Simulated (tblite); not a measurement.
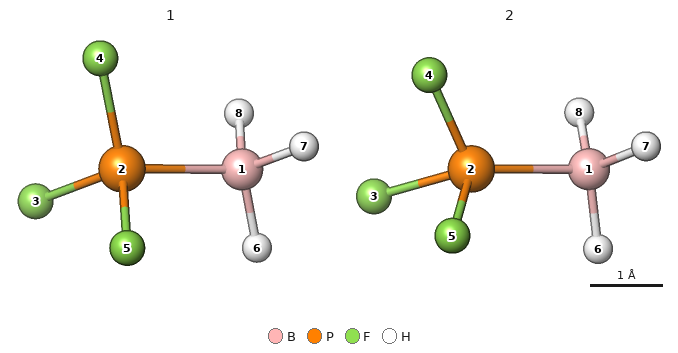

Two geometries of BPH3F3, drawn at one scale. One is the start of a relaxation, the other its converged end. A ball-and-stick model, seen at a tilt.

Method: GFN2-xTB geometry optimisation, gas phase (tblite). 

Which of the two is the end point?

Structure 2 is the relaxed one. The energy falls by 30.7 kcal/mol in 14 geometry steps. The largest moves after the best rigid fit, 0.27 Å, are those of F4 and F5. Largest moves by element: F 0.27 Å, P 0.16 Å, B 0.12 Å, H 0.04 Å. Near-neighbour distances that change, for instance: P2–F5 1.689 → 1.585 Å, P2–F4 1.676 → 1.585 Å, P2–F3 1.664 → 1.585 Å, B1–P2 1.908 → 1.870 Å. Among the angles between lasting bonds that change: F3–P2–F4 110.2° → 94.7°, F3–P2–F5 109.5° → 94.7°, B1–P2–F3 109.1° → 121.8°. Cost: 0.06 s on 1 thread of Arm Neoverse V1, with other jobs on the host.
